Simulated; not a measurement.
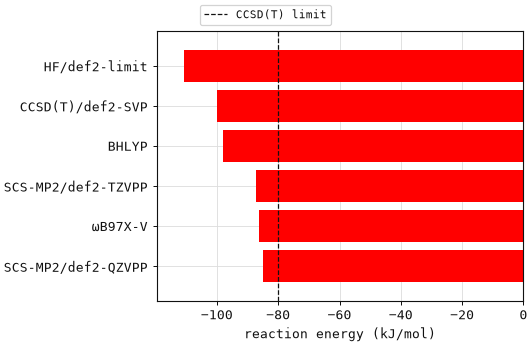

Electronic reaction energy of CH₃BF₂S (FBSCF) + HF (F) → BHF₂ (FBF) + CH₃FS (FCS) (SMILES in brackets) at several levels (functionals in def2-TZVPP unless a basis is named), isolated molecules at PBE0-D4 triple-zeta geometries, minima by their frequencies, no zero-point or thermal terms. The line is frozen-core CCSD(T) at the basis limit (MP2 extrapolated from triple and quadruple zeta, plus CCSD(T) less MP2 in a smaller set). No dispersion term is added to BHLYP. The distance of CCSD(T)/def2-SVP, SCS-MP2/def2-TZVPP and SCS-MP2/def2-QZVPP to the limit includes basis error. The limit lies 4.6 kJ/mol from CCSD(T)/def2-TZVPP, so the line itself is uncertain by a part of that.

What range do the values span, the line included?

From −110.8 kJ/mol (HF/def2-limit) to −80.0 kJ/mol (CCSD(T) limit).

Which level comes closest to the line (CCSD(T) limit), and which misses most?

Closest SCS-MP2/def2-QZVPP (−85.0 kJ/mol), against −80.0 kJ/mol; farthest HF/def2-limit (−110.8 kJ/mol).

Caveats: one conformer of each flexible molecule.
